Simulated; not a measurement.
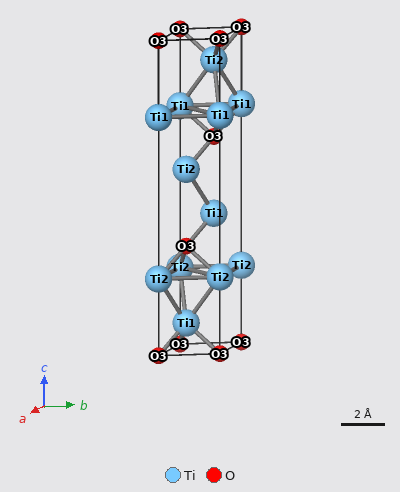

**Figure 1.** The structure (ball-and-stick view of the cell 3 times as large as that of the calculation, set on its symmetry axes, seen slightly off an axis; atoms are numbered from 1 in the order of the input). Near neighbours in the crystal (not all of them lie inside the picture): Ti has 3 O at 2.15 Å and 9 Ti at 2.86 to 2.91 Å; O has 6 Ti at 2.15 Å.

## Single-point calculation, with input and output: Ti₂O

Ti₂O (R-3m, 3 atoms in the cell), computed with DFT, PBE, plane waves, PAW, no spin polarisation.

The structure was made by swapping elements on the sites of another compound; it need not be a known phase. Figures and captions count atoms from 1; the log counts them from 0 in places.

## What the program printed
```
basis.fft_grid_basis auto: the FFT boxes are laid along the combinations [[1, 0, -1], [0, 1, -1], [0, 0, 1]] of the cell's own vectors, 2.911, 2.911 and 5.283 Å long. The dense box has 20×20×36 points. Along the cell's own vectors, as sized, it would have 36×36×36, 3.24 times as many. Of the 12 symmetry operations that the crystal satisfies within crystal.symmetry.tolerance (time reversal apart; of a slab, those that keep its plane) the dense box along the cell's own vectors carries 12, and the one as laid loses 8 of those. basis.fft_grid_basis: typed keeps the cell's own vectors: state it where this run's energies or levels are differenced outside the engine with another run's, or held beside a run that keeps those vectors.
Engine: dft, aarch64-unknown-linux-gnu
Pseudopotentials: kind: paw
Pseudopotential: Ti, paw, valence charge 12, recommended cutoff 420 eV (normal), Ti.paw
Pseudopotential: O, paw, valence charge 6, recommended cutoff 420 eV (normal), O.paw
Functional definition: PBE
  parameter kappa = 0.804
  parameter beta = 0.06672455060314922
  exchange = pbe_x(kappa = kappa, mu = beta*pi^2/3)
  correlation = pbe_c(beta = beta)
Crystal: 3 atoms, lattice volume = 36.764 Å³
Basis set: ecut = 420 eV, 695 PW (Γ), FFT grids on a1−a3, a2−a3, a3, exchange–correlation on 40×40×72 points (8 copies of the dense FFT grid, shifted against one another)
Bands: 19, of which v1, the nominal top of the filled ones, is band 15 counted from 1 (14 counted from 0)
Symmetry: 12 space group operations
Space group: R-3m (ITA 166), of the structure as read, at distance tolerance 3.3e-5 Å
k-points: 288 of 2744
Non-local potential: Ti, projectors of the file, l = 0: 3, l = 1: 2, l = 2: 3, l = 3: 1
Non-local potential: O, projectors of the file, l = 0: 2, l = 1: 2, l = 2: 1
PAW form: soft (Blöchl's): semilocal exchange-correlation on the pseudo side does not see the compensation charge
PAW one-centre angular grid: Ti, 590 points (default); XC on 64 Gauss nodes
PAW one-centre angular grid: O, 110 points (default); XC on 64 Gauss nodes
Initial density: superposition of atomic densities (neutral atoms: chi_scale 0, normalization atom), corrected by the library's trained network
Initial wavefunctions: pseudopotential atomic-orbital guess
Functional: x = pbe(κ = 0.804, μ = 0.2195149727645171), c = pbe(β = 0.06672455060314922)
SCF iter   1: F=—  HF=-5569.370253 eV  |F-HF|=—  |Δ(HF+E_count)|=         —  Δρ=9.88e-3  dr2=3.81e-2  ethr=1.77e-3  ⟨swp⟩=4.2  Hψ=20920  notcnv=0
preconditioner: auto → Kerker (q_TF=auto, 2.637 Å⁻¹)  [metal: Δε(μ)=0.005 eV  Ē_g=7.873 eV  σ=0.100 eV  W_gap=0.03  n_scr=16 (ndim 8)  ℏωp=22.9 eV  f_vac=0.000  D(μ)=1.48/eV (n_scr^D=16)]
SCF iter   2: F=—  HF=-5569.363675 eV  |F-HF|=—  |Δ(HF+E_count)|=   6.58e-3  Δρ=5.36e-3  dr2=1.50e-2  ethr=1.27e-4  ⟨swp⟩=1.0  Hψ=7776  notcnv=0
SCF iter   3: F=—  HF=-5569.360490 eV  |F-HF|=—  |Δ(HF+E_count)|=   3.18e-3  Δρ=1.48e-3  dr2=1.51e-3  ethr=4.99e-5  ⟨swp⟩=2.0  Hψ=6199  notcnv=0
SCF iter   4: F=—  HF=-5569.360118 eV  |F-HF|=—  |Δ(HF+E_count)|=   3.73e-4  Δρ=4.09e-4  dr2=1.34e-4  ethr=5.04e-6  ⟨swp⟩=2.0  Hψ=7241  notcnv=0
SCF iter   5: F=—  HF=-5569.360098 eV  |F-HF|=—  |Δ(HF+E_count)|=   2.04e-5  Δρ=1.40e-4  dr2=1.37e-5  ethr=4.46e-7  ⟨swp⟩=2.0  Hψ=6899  notcnv=0
SCF iter   6: F=—  HF=-5569.360100 eV  |F-HF|=—  |Δ(HF+E_count)|=   2.52e-6  Δρ=4.02e-5  dr2=8.77e-7  ethr=4.58e-8  ⟨swp⟩=2.1  Hψ=7005  notcnv=0
SCF iter   7: F=-5569.360100 eV  HF=-5569.360100 eV  |F-HF|=5.30e-8  |Δ(HF+E_count)|=   1.86e-7  Δρ=1.34e-5  dr2=6.74e-8  ethr=3.33e-10  ⟨swp⟩=2.8  Hψ=21036  notcnv=0
the search or the solves at the SCF's close seem to have found levels that the self-consistency loop had missed (the run counts 1). By its estimate they hold under 1e-12 electrons; where the run keeps them, the occupations were computed again with them
SCF 1 converged in 7 iterations: F = -5569.360100 eV  dr2 = 6.74e-8
  greatest PAW one-centre occupation: 0.999 electrons in one spin orbital (limit 2), on the Ti atom at site 1 (counted from 0), in its partial waves of l = 0
SCF converged after 7 iterations
Free energy (F): -5569.360100 eV
Harris-Foulkes:  -5569.360100 eV  (|F-HF|=5.30e-8)
Internal energy: -5569.352318 eV  (E = F + TS)
E sigma→0 (E₀):  -5569.356209 eV
Entropy (-TS):   -0.007782 eV (-2.594 meV/atom)
Fermi energy:    15.064516 eV
--- Per-component energies (eV) ---
  E_band       = -262.886840
  E_kinetic    = 723.506917
  E_local      = -1772.057124  (includes V_loc(G=0)·N_el)
  E_nonlocal   = 64.060665
  E_hartree    = 719.735707
  E_xc         = -270.295213
  E_vxc        = -340.297055  (∫ρ·V_xc dr)
  E_paw        = -2253.481753  (= ΣΔE_a)
  E_vpaw       = -377.584994  (= ΣTr[D̂ρ^β])
  E_aug_tail   = 0.002682  (compensation charges beyond the density's cutoff)
  E_ewald      = -2780.824199
  E_smearing   = -0.007782  (= −TS)
  E_closure    = -0.000000  (closes the sum)
  Σ components = -5569.360100   (vs F -5569.360100, Δ=0.00e0)
--- Forces (eV/Å), atoms counted from 1 ---
  atom   1  Ti    -0.00000000     0.00000000    -0.01420992
  atom   2  Ti     0.00000000    -0.00000000     0.01420992
  atom   3  O      0.00000000     0.00000000     0.00000000
  max |Σ_I F_I| component: 9.25e-18 eV/Å
--- Stress (GPa, compression-positive) ---
        0.016608       0.000000       0.000000
        0.000000       0.016608       0.000000
        0.000000       0.000000      -0.053953
  P = ⅓ Tr σ = -0.0069 GPa (-0.069 kbar)
--- Band table (eV; the first three rows and the last of 288) ---
  k-point 0: bands = ["-41.9730", "-41.8745", "-18.5529", "-17.9627", "-17.9627", "-17.9174", "-17.9013", "-17.9013", "-5.7463", "7.6307", "9.6341", "9.6341", "11.2183", "14.9993", "15.2246", "15.5220", "15.5220", "16.6606", "16.6606"]
  k-point 1: bands = ["-41.9676", "-41.8715", "-18.5387", "-17.9943", "-17.9685", "-17.9325", "-17.9149", "-17.9077", "-5.7183", "7.6852", "9.4038", "9.6155", "11.4322", "14.9013", "15.2809", "15.4625", "15.5960", "16.4621", "16.6563"]
  k-point 2: bands = ["-41.9523", "-41.8634", "-18.4978", "-18.0726", "-18.0186", "-17.9849", "-17.9258", "-17.9190", "-5.6410", "7.8295", "8.9220", "9.5618", "11.8551", "14.7292", "15.1308", "15.4601", "15.7986", "16.3005", "16.7381"]
  k-point 287: bands = ["-41.9459", "-41.9020", "-18.2849", "-18.2019", "-17.9521", "-17.9521", "-17.9120", "-17.9120", "-5.6944", "7.2332", "9.6785", "9.6785", "13.0874", "13.2001", "15.5557", "15.5557", "15.9951", "16.2008", "16.2008"]
```

The run was set up as follows.

## Input file
```yaml
crystal:
  lattice:
    - [1.4556253589, 0.8404056928, 5.0088454108]
    - [-1.4556253589, 0.8404056928, 5.0088454108]
    - [0.0, -1.6808113856, 5.0088454108]
  atoms:
    - { symbol: Ti, position: [0.7563279952, 0.7563279952, 0.7563279952] }
    - { symbol: Ti, position: [0.2436720048, 0.2436720048, 0.2436720048] }
    - { symbol: O, position: [0.0, 0.0, 0.0] }
basis:
  ecutwfc: 420
kpoints:
  mp_grid: { grid: [14, 14, 14] }
hamiltonian:
  xc: pbe
scf:
  occupations: { method: gaussian, width: 0.1 }
output:
  forces: true
  eigenvalues: true
  stress: true
accuracy: low
```

Launch command:
```bash
dft run input.yaml --threads 1 --pin off --max-ram 2560MiB --backend cpu --events-out ev --progress --plain --runs-dir out
```

## Results in brief

```tsv
quantity	value
outcome	converged
space group (tolerance 0.01 Å)	R-3m (166)
electrons treated	30
free energy	−5569.3601 eV
Fermi energy	15.065 eV
gap on the k-point mesh	none (metallic)
pressure	−0.01 GPa
largest force (length of the vector)	0.014 eV/Å
hardware	1 thread of Arm Neoverse V2, 128 GiB of memory available, shared host
wall time	13 s
peak memory	0.43 GiB
```

## Notes

Settings chosen away from the usual ones: kpoints.mp_grid.grid set to [14, 14, 14] (from [18, 18, 18]); accuracy set to low. These settings are looser than, or depart from, a standard set-up, so the numbers are not reference values for this system. The input asks for low accuracy.
